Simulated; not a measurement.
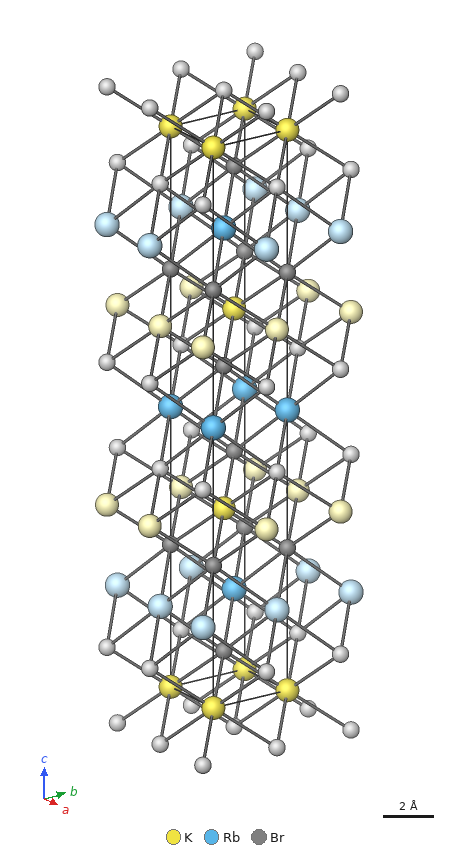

Structure drawing (ball-and-stick), viewed slightly off an axis. The outline marks the conventional unit cell. Atoms just outside the outline that bond to atoms inside are added, in fainter colours.

KRbBr₂, α-NaFeO₂ type, space group R-3m (No. 166), a = 4.778 Å, b = 4.778 Å, c = 23.095 Å, α = 90.00°, β = 90.00°, γ = 120.00°. The starting point was a structure type filled with these elements by a generator (whether the compound takes this form wasn't checked). The cell was then strained or its atoms displaced on purpose. It was the input of a calculation with the program.

This one geometry was computed with an electronic-structure code (DFT, plane waves, PAW) at three levels of theory: r2SCAN, PBE and HSE06. It was relaxed with r2SCAN and then strained.

How does the band gap change with the level of theory?

Answer. PBE: a gap of 4.36 eV, direct; r2SCAN: a gap of 4.98 eV, direct; HSE06: a gap of 5.52 eV, direct.

Collect the results in a table.

Answer.
| level | cutoff (eV) | k-mesh of the run's cell | gap (eV) | pressure (GPa) |
| --- | --- | --- | --- | --- |
| r2SCAN | 500 | 6×6×6 | 4.98 | 0.3 |
| PBE | 420 | 6×6×6 | 4.36 | 0.9 |
| HSE06 | 420 | 4×4×4 | 5.52 | 0.6 |

Gaps are taken on the k-mesh, the band path or extra points of each run.

Wall time of the runs with 4 atoms in the input: PBE single point, 1.7 s; r2SCAN single point, 3.5 s; HSE06 single point, 50 s. They ran on 4 threads of Intel Xeon Platinum 8488C (Sapphire Rapids). Each time covers all that its run computed. The hosts were shared, and the program was a development build.
